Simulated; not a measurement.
## Run report: C2H7Al, molecular dynamics (part 1 of 3)

- system: C2H7Al
- method: RKS PBE/6-31G*

It belongs to a series of runs on one base structure; here: dynamics from the highest image of the converged band. Figures and captions count atoms from 1; the log counts them from 0 in places.

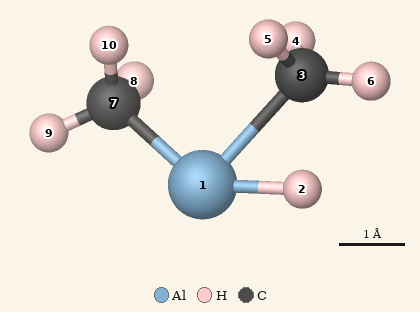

*The input geometry (ball-and-stick view, seen at a tilt; atoms are numbered from 1 in the order of the input). Sticks mark near contacts.*

Bond lengths as drawn: Al–C 1.99 to 2.29 Å, Al–H 1.60 Å and C–H 1.10 to 1.11 Å.

## Input
```yaml
crystal:
  periodic: [false, false, false]
  atoms:
    - { symbol: Al, position_ang: [-0.389227, 0.457576, 0.903916] }
    - { symbol: H, position_ang: [1.021936, 0.420787, 1.658891] }
    - { symbol: C, position_ang: [1.682528, -0.081261, 0.096579] }
    - { symbol: H, position_ang: [1.490575, -1.04925, -0.400246] }
    - { symbol: H, position_ang: [1.766761, 0.732369, -0.649202] }
    - { symbol: H, position_ang: [2.627029, -0.142192, 0.659163] }
    - { symbol: C, position_ang: [-1.252313, -0.002733, -0.827143] }
    - { symbol: H, position_ang: [-1.187099, -1.097476, -0.968322] }
    - { symbol: H, position_ang: [-2.312343, 0.289866, -0.86972] }
    - { symbol: H, position_ang: [-0.711146, 0.472216, -1.664015] }
basis:
  gaussian: { orbitals: "6-31G*" }
hamiltonian:
  xc: pbe
md:
  timestep: 0.5
  n_steps: 200
  ensemble: nve
  temperature: 100.0
  initial_velocities: maxwell_boltzmann
  seed: 11040
```

Machine: 1 thread of Intel Xeon @ 2.50GHz (Skylake/Cascade Lake), 32 GiB of memory available, shared host.

Launch command:
```bash
dft run input.yaml --threads 1 --pin off --max-ram 2048MiB --backend cpu --events-out ev --progress --plain --runs-dir out
```

## Log
```
Engine: dft, x86_64-unknown-linux-gnu
Functional definition: PBE
  parameter kappa = 0.804
  parameter beta = 0.06672455060314922
  exchange = pbe_x(kappa = kappa, mu = beta*pi^2/3)
  correlation = pbe_c(beta = beta)
854 factors; their error is unknown
mean field evaluation 1: about -8758.8587 eV, gradient 7.6e1 eV
mean field evaluation 2: about -8709.6371 eV, gradient 1.3e2 eV
mean field evaluation 4: about -8769.1936 eV, gradient 3.7e1 eV
mean field evaluation 8: about -8774.6970 eV, gradient 2.7e-1 eV
mean field evaluation 16: about -8774.6530 eV, gradient 2.7e-3 eV
mean field -8774.65297920 eV, -322.4625493123 hartree, gradient 9.9e-6 eV, S^2 0.000000; 0 other end points of the search recorded, 0 dependent functions left out
the calculation of the forces begins
reference -8774.65301056 eV, -322.4625504645 hartree; 16, 16 occupied and 47, 47 virtual orbitals, 854 factors
md step     0: t =     0.00 fs  T =   100.0 K  F+E_penalty+E_count = -8774.65297920 eV  E_kin = 0.103408 eV  conserved = -8774.54957120 eV  (29 SCF iters)
these checks for a lower state are left out or cut short: starts, cluster_reference, orbital_swaps, neighbouring_geometries, increment
854 factors; their error is unknown
mean field -8774.65043696 eV, -322.4624558865 hartree, gradient 2.5e-5 eV, S^2 0.000000; 0 other end points of the search recorded, 0 dependent functions left out
the calculation of the forces begins
reference -8774.65046831 eV, -322.4624570385 hartree; 16, 16 occupied and 47, 47 virtual orbitals, 854 factors
md step     1: t =     0.50 fs  T =    97.6 K  F+E_penalty+E_count = -8774.65043696 eV  E_kin = 0.100901 eV  conserved = -8774.54953612 eV  (30 SCF iters)
[... from here on the SCF iterations and repeated set-up lines of each step are left out, up to the last step ...]
md step     2: t =     1.00 fs  T =    90.9 K  F+E_penalty+E_count = -8774.64343822 eV  E_kin = 0.094015 eV  conserved = -8774.54942294 eV  (30 SCF iters)
md step     3: t =     1.50 fs  T =    81.7 K  F+E_penalty+E_count = -8774.63377325 eV  E_kin = 0.084509 eV  conserved = -8774.54926403 eV  (29 SCF iters)
md step     4: t =     2.00 fs  T =    72.3 K  F+E_penalty+E_count = -8774.62392539 eV  E_kin = 0.074811 eV  conserved = -8774.54911406 eV  (29 SCF iters)
md step     5: t =     2.50 fs  T =    65.0 K  F+E_penalty+E_count = -8774.61622344 eV  E_kin = 0.067195 eV  conserved = -8774.54902892 eV  (29 SCF iters)
md step     6: t =     3.00 fs  T =    60.9 K  F+E_penalty+E_count = -8774.61199000 eV  E_kin = 0.062951 eV  conserved = -8774.54903853 eV  (29 SCF iters)
md step     7: t =     3.50 fs  T =    59.9 K  F+E_penalty+E_count = -8774.61108769 eV  E_kin = 0.061956 eV  conserved = -8774.54913133 eV  (29 SCF iters)
md step     8: t =     4.00 fs  T =    60.8 K  F+E_penalty+E_count = -8774.61208968 eV  E_kin = 0.062828 eV  conserved = -8774.54926165 eV  (29 SCF iters)
md step     9: t =     4.50 fs  T =    61.5 K  F+E_penalty+E_count = -8774.61297119 eV  E_kin = 0.063598 eV  conserved = -8774.54937360 eV  (30 SCF iters)
md step    10: t =     5.00 fs  T =    60.5 K  F+E_penalty+E_count = -8774.61196631 eV  E_kin = 0.062540 eV  conserved = -8774.54942637 eV  (29 SCF iters)
md step    11: t =     5.50 fs  T =    56.9 K  F+E_penalty+E_count = -8774.60821077 eV  E_kin = 0.058805 eV  conserved = -8774.54940623 eV  (30 SCF iters)
md step    12: t =     6.00 fs  T =    50.9 K  F+E_penalty+E_count = -8774.60197081 eV  E_kin = 0.052645 eV  conserved = -8774.54932590 eV  (30 SCF iters)
md step    13: t =     6.50 fs  T =    43.8 K  F+E_penalty+E_count = -8774.59446538 eV  E_kin = 0.045251 eV  conserved = -8774.54921402 eV  (31 SCF iters)
md step    14: t =     7.00 fs  T =    37.1 K  F+E_penalty+E_count = -8774.58742687 eV  E_kin = 0.038323 eV  conserved = -8774.54910407 eV  (29 SCF iters)
md step    15: t =     7.50 fs  T =    32.4 K  F+E_penalty+E_count = -8774.58257305 eV  E_kin = 0.033547 eV  conserved = -8774.54902588 eV  (24 SCF iters)
md step    16: t =     8.00 fs  T =    31.1 K  F+E_penalty+E_count = -8774.58113239 eV  E_kin = 0.032133 eV  conserved = -8774.54899917 eV  (22 SCF iters)
md step    17: t =     8.50 fs  T =    33.4 K  F+E_penalty+E_count = -8774.58352263 eV  E_kin = 0.034491 eV  conserved = -8774.54903159 eV  (22 SCF iters)
md step    18: t =     9.00 fs  T =    38.8 K  F+E_penalty+E_count = -8774.58923119 eV  E_kin = 0.040115 eV  conserved = -8774.54911669 eV  (23 SCF iters)
md step    19: t =     9.50 fs  T =    46.1 K  F+E_penalty+E_count = -8774.59691628 eV  E_kin = 0.047681 eV  conserved = -8774.54923576 eV  (29 SCF iters)
md step    20: t =    10.00 fs  T =    53.5 K  F+E_penalty+E_count = -8774.60470639 eV  E_kin = 0.055345 eV  conserved = -8774.54936097 eV  (29 SCF iters)
md step    21: t =    10.50 fs  T =    59.2 K  F+E_penalty+E_count = -8774.61064649 eV  E_kin = 0.061186 eV  conserved = -8774.54946022 eV  (31 SCF iters)
md step    22: t =    11.00 fs  T =    61.6 K  F+E_penalty+E_count = -8774.61320743 eV  E_kin = 0.063703 eV  conserved = -8774.54950448 eV  (30 SCF iters)
md step    23: t =    11.50 fs  T =    60.2 K  F+E_penalty+E_count = -8774.61173980 eV  E_kin = 0.062263 eV  conserved = -8774.54947640 eV  (29 SCF iters)
md step    24: t =    12.00 fs  T =    55.5 K  F+E_penalty+E_count = -8774.60673036 eV  E_kin = 0.057351 eV  conserved = -8774.54937973 eV  (30 SCF iters)
md step    25: t =    12.50 fs  T =    48.8 K  F+E_penalty+E_count = -8774.59972518 eV  E_kin = 0.050482 eV  conserved = -8774.54924362 eV  (29 SCF iters)
md step    26: t =    13.00 fs  T =    42.3 K  F+E_penalty+E_count = -8774.59286576 eV  E_kin = 0.043750 eV  conserved = -8774.54911582 eV  (29 SCF iters)
md step    27: t =    13.50 fs  T =    37.8 K  F+E_penalty+E_count = -8774.58814717 eV  E_kin = 0.039103 eV  conserved = -8774.54904461 eV  (30 SCF iters)
md step    28: t =    14.00 fs  T =    36.4 K  F+E_penalty+E_count = -8774.58667855 eV  E_kin = 0.037622 eV  conserved = -8774.54905620 eV  (23 SCF iters)
md step    29: t =    14.50 fs  T =    37.9 K  F+E_penalty+E_count = -8774.58828431 eV  E_kin = 0.039143 eV  conserved = -8774.54914141 eV  (30 SCF iters)
md step    30: t =    15.00 fs  T =    41.0 K  F+E_penalty+E_count = -8774.59164206 eV  E_kin = 0.042381 eV  conserved = -8774.54926105 eV  (29 SCF iters)
md step    31: t =    15.50 fs  T =    44.0 K  F+E_penalty+E_count = -8774.59487890 eV  E_kin = 0.045513 eV  conserved = -8774.54936586 eV  (28 SCF iters)
md step    32: t =    16.00 fs  T =    45.4 K  F+E_penalty+E_count = -8774.59632787 eV  E_kin = 0.046909 eV  conserved = -8774.54941876 eV  (28 SCF iters)
md step    33: t =    16.50 fs  T =    44.2 K  F+E_penalty+E_count = -8774.59511454 eV  E_kin = 0.045709 eV  conserved = -8774.54940571 eV  (28 SCF iters)
md step    34: t =    17.00 fs  T =    40.7 K  F+E_penalty+E_count = -8774.59138934 eV  E_kin = 0.042053 eV  conserved = -8774.54933622 eV  (28 SCF iters)
md step    35: t =    17.50 fs  T =    35.7 K  F+E_penalty+E_count = -8774.58619874 eV  E_kin = 0.036964 eV  conserved = -8774.54923435 eV  (28 SCF iters)
md step    36: t =    18.00 fs  T =    30.9 K  F+E_penalty+E_count = -8774.58111614 eV  E_kin = 0.031987 eV  conserved = -8774.54912926 eV  (28 SCF iters)
md step    37: t =    18.50 fs  T =    27.8 K  F+E_penalty+E_count = -8774.57778261 eV  E_kin = 0.028735 eV  conserved = -8774.54904752 eV  (28 SCF iters)
md step    38: t =    19.00 fs  T =    27.5 K  F+E_penalty+E_count = -8774.57748453 eV  E_kin = 0.028477 eV  conserved = -8774.54900751 eV  (22 SCF iters)
md step    39: t =    19.50 fs  T =    30.8 K  F+E_penalty+E_count = -8774.58085478 eV  E_kin = 0.031837 eV  conserved = -8774.54901737 eV  (22 SCF iters)
md step    40: t =    20.00 fs  T =    37.4 K  F+E_penalty+E_count = -8774.58773919 eV  E_kin = 0.038665 eV  conserved = -8774.54907421 eV  (28 SCF iters)
md step    41: t =    20.50 fs  T =    46.5 K  F+E_penalty+E_count = -8774.59723991 eV  E_kin = 0.048074 eV  conserved = -8774.54916566 eV  (28 SCF iters)
md step    42: t =    21.00 fs  T =    56.7 K  F+E_penalty+E_count = -8774.60791817 eV  E_kin = 0.058647 eV  conserved = -8774.54927092 eV  (28 SCF iters)
md step    43: t =    21.50 fs  T =    66.5 K  F+E_penalty+E_count = -8774.61812607 eV  E_kin = 0.068761 eV  conserved = -8774.54936482 eV  (28 SCF iters)
md step    44: t =    22.00 fs  T =    74.5 K  F+E_penalty+E_count = -8774.62641269 eV  E_kin = 0.076991 eV  conserved = -8774.54942133 eV  (29 SCF iters)
md step    45: t =    22.50 fs  T =    79.8 K  F+E_penalty+E_count = -8774.63193485 eV  E_kin = 0.082515 eV  conserved = -8774.54942004 eV  (29 SCF iters)
md step    46: t =    23.00 fs  T =    82.6 K  F+E_penalty+E_count = -8774.63477069 eV  E_kin = 0.085417 eV  conserved = -8774.54935347 eV  (29 SCF iters)
md step    47: t =    23.50 fs  T =    83.9 K  F+E_penalty+E_count = -8774.63601862 eV  E_kin = 0.086784 eV  conserved = -8774.54923421 eV  (29 SCF iters)
md step    48: t =    24.00 fs  T =    85.6 K  F+E_penalty+E_count = -8774.63758489 eV  E_kin = 0.088490 eV  conserved = -8774.54909513 eV  (29 SCF iters)
md step    49: t =    24.50 fs  T =    89.6 K  F+E_penalty+E_count = -8774.64166351 eV  E_kin = 0.092684 eV  conserved = -8774.54897969 eV  (29 SCF iters)
md step    50: t =    25.00 fs  T =    97.8 K  F+E_penalty+E_count = -8774.65006744 eV  E_kin = 0.101145 eV  conserved = -8774.54892275 eV  (31 SCF iters)
md step    51: t =    25.50 fs  T =   111.0 K  F+E_penalty+E_count = -8774.66370043 eV  E_kin = 0.114768 eV  conserved = -8774.54893212 eV  (30 SCF iters)
md step    52: t =    26.00 fs  T =   129.1 K  F+E_penalty+E_count = -8774.68244258 eV  E_kin = 0.133460 eV  conserved = -8774.54898297 eV  (30 SCF iters)
md step    53: t =    26.50 fs  T =   151.3 K  F+E_penalty+E_count = -8774.70553201 eV  E_kin = 0.156503 eV  conserved = -8774.54902949 eV  (30 SCF iters)
md step    54: t =    27.00 fs  T =   177.2 K  F+E_penalty+E_count = -8774.73226993 eV  E_kin = 0.183243 eV  conserved = -8774.54902645 eV  (30 SCF iters)
md step    55: t =    27.50 fs  T =   206.7 K  F+E_penalty+E_count = -8774.76272765 eV  E_kin = 0.213781 eV  conserved = -8774.54894699 eV  (30 SCF iters)
md step    56: t =    28.00 fs  T =   241.2 K  F+E_penalty+E_count = -8774.79817613 eV  E_kin = 0.249384 eV  conserved = -8774.54879256 eV  (30 SCF iters)
md step    57: t =    28.50 fs  T =   282.9 K  F+E_penalty+E_count = -8774.84109946 eV  E_kin = 0.292509 eV  conserved = -8774.54859070 eV  (31 SCF iters)
md step    58: t =    29.00 fs  T =   335.0 K  F+E_penalty+E_count = -8774.89480176 eV  E_kin = 0.346408 eV  conserved = -8774.54839336 eV  (31 SCF iters)
md step    59: t =    29.50 fs  T =   400.7 K  F+E_penalty+E_count = -8774.96264669 eV  E_kin = 0.414366 eV  conserved = -8774.54828034 eV  (29 SCF iters)
md step    60: t =    30.00 fs  T =   482.1 K  F+E_penalty+E_count = -8775.04690142 eV  E_kin = 0.498530 eV  conserved = -8774.54837177 eV  (28 SCF iters)
md step    61: t =    30.50 fs  T =   578.5 K  F+E_penalty+E_count = -8775.14703364 eV  E_kin = 0.598188 eV  conserved = -8774.54884519 eV  (28 SCF iters)
md step    62: t =    31.00 fs  T =   684.0 K  F+E_penalty+E_count = -8775.25727401 eV  E_kin = 0.707343 eV  conserved = -8774.54993092 eV  (28 SCF iters)
md step    63: t =    31.50 fs  T =   785.0 K  F+E_penalty+E_count = -8775.36362323 eV  E_kin = 0.811802 eV  conserved = -8774.55182127 eV  (29 SCF iters)
md step    64: t =    32.00 fs  T =   858.2 K  F+E_penalty+E_count = -8775.44180671 eV  E_kin = 0.887418 eV  conserved = -8774.55438912 eV  (28 SCF iters)
md step    65: t =    32.50 fs  T =   873.9 K  F+E_penalty+E_count = -8775.46038958 eV  E_kin = 0.903702 eV  conserved = -8774.55668760 eV  (28 SCF iters)
md step    66: t =    33.00 fs  T =   811.6 K  F+E_penalty+E_count = -8775.39589230 eV  E_kin = 0.839224 eV  conserved = -8774.55666831 eV  (28 SCF iters)
md step    67: t =    33.50 fs  T =   686.1 K  F+E_penalty+E_count = -8775.26195025 eV  E_kin = 0.709490 eV  conserved = -8774.55246048 eV  (28 SCF iters)
md step    68: t =    34.00 fs  T =   566.1 K  F+E_penalty+E_count = -8775.13128517 eV  E_kin = 0.585408 eV  conserved = -8774.54587726 eV  (28 SCF iters)
md step    69: t =    34.50 fs  T =   542.1 K  F+E_penalty+E_count = -8775.10375231 eV  E_kin = 0.560618 eV  conserved = -8774.54313403 eV  (28 SCF iters)
md step    70: t =    35.00 fs  T =   649.9 K  F+E_penalty+E_count = -8775.21933188 eV  E_kin = 0.672010 eV  conserved = -8774.54732208 eV  (28 SCF iters)
md step    71: t =    35.50 fs  T =   834.9 K  F+E_penalty+E_count = -8775.41701474 eV  E_kin = 0.863323 eV  conserved = -8774.55369126 eV  (28 SCF iters)
md step    72: t =    36.00 fs  T =  1007.2 K  F+E_penalty+E_count = -8775.59837999 eV  E_kin = 1.041513 eV  conserved = -8774.55686680 eV  (28 SCF iters)
md step    73: t =    36.50 fs  T =  1110.9 K  F+E_penalty+E_count = -8775.70515508 eV  E_kin = 1.148758 eV  conserved = -8774.55639675 eV  (28 SCF iters)
md step    74: t =    37.00 fs  T =  1139.3 K  F+E_penalty+E_count = -8775.73250098 eV  E_kin = 1.178123 eV  conserved = -8774.55437759 eV  (28 SCF iters)
md step    75: t =    37.50 fs  T =  1112.1 K  F+E_penalty+E_count = -8775.70237011 eV  E_kin = 1.149956 eV  conserved = -8774.55241432 eV  (28 SCF iters)
md step    76: t =    38.00 fs  T =  1052.8 K  F+E_penalty+E_count = -8775.63974418 eV  E_kin = 1.088728 eV  conserved = -8774.55101600 eV  (28 SCF iters)
md step    77: t =    38.50 fs  T =   980.1 K  F+E_penalty+E_count = -8775.56358467 eV  E_kin = 1.013478 eV  conserved = -8774.55010702 eV  (28 SCF iters)
md step    78: t =    39.00 fs  T =   906.4 K  F+E_penalty+E_count = -8775.48677263 eV  E_kin = 0.937288 eV  conserved = -8774.54948482 eV  (28 SCF iters)
md step    79: t =    39.50 fs  T =   840.8 K  F+E_penalty+E_count = -8775.41848444 eV  E_kin = 0.869477 eV  conserved = -8774.54900720 eV  (28 SCF iters)
md step    80: t =    40.00 fs  T =   790.5 K  F+E_penalty+E_count = -8775.36601364 eV  E_kin = 0.817399 eV  conserved = -8774.54861492 eV  (28 SCF iters)
md step    81: t =    40.50 fs  T =   761.3 K  F+E_penalty+E_count = -8775.33550456 eV  E_kin = 0.787204 eV  conserved = -8774.54830062 eV  (28 SCF iters)
md step    82: t =    41.00 fs  T =   758.1 K  F+E_penalty+E_count = -8775.33196770 eV  E_kin = 0.783891 eV  conserved = -8774.54807713 eV  (28 SCF iters)
md step    83: t =    41.50 fs  T =   784.3 K  F+E_penalty+E_count = -8775.35901473 eV  E_kin = 0.811052 eV  conserved = -8774.54796229 eV  (27 SCF iters)
md step    84: t =    42.00 fs  T =   841.9 K  F+E_penalty+E_count = -8775.41853948 eV  E_kin = 0.870560 eV  conserved = -8774.54797910 eV  (28 SCF iters)
md step    85: t =    42.50 fs  T =   930.5 K  F+E_penalty+E_count = -8775.51034996 eV  E_kin = 0.962184 eV  conserved = -8774.54816640 eV  (28 SCF iters)
md step    86: t =    43.00 fs  T =  1047.3 K  F+E_penalty+E_count = -8775.63160144 eV  E_kin = 1.083006 eV  conserved = -8774.54859544 eV  (27 SCF iters)
md step    87: t =    43.50 fs  T =  1186.0 K  F+E_penalty+E_count = -8775.77580597 eV  E_kin = 1.226420 eV  conserved = -8774.54938563 eV  (27 SCF iters)
md step    88: t =    44.00 fs  T =  1335.0 K  F+E_penalty+E_count = -8775.93122643 eV  E_kin = 1.380521 eV  conserved = -8774.55070579 eV  (27 SCF iters)
md step    89: t =    44.50 fs  T =  1475.7 K  F+E_penalty+E_count = -8776.07872927 eV  E_kin = 1.526006 eV  conserved = -8774.55272317 eV  (27 SCF iters)
md step    90: t =    45.00 fs  T =  1580.8 K  F+E_penalty+E_count = -8776.19003627 eV  E_kin = 1.634624 eV  conserved = -8774.55541266 eV  (27 SCF iters)
```

Time and hardware: the PBE/6-31G* dynamics run behind this (10 atoms in its input) took 6 min on one thread of Intel Xeon Platinum 8259CL (Skylake/Cascade Lake). The machine was shared, so the time is rough. The program was a development build.
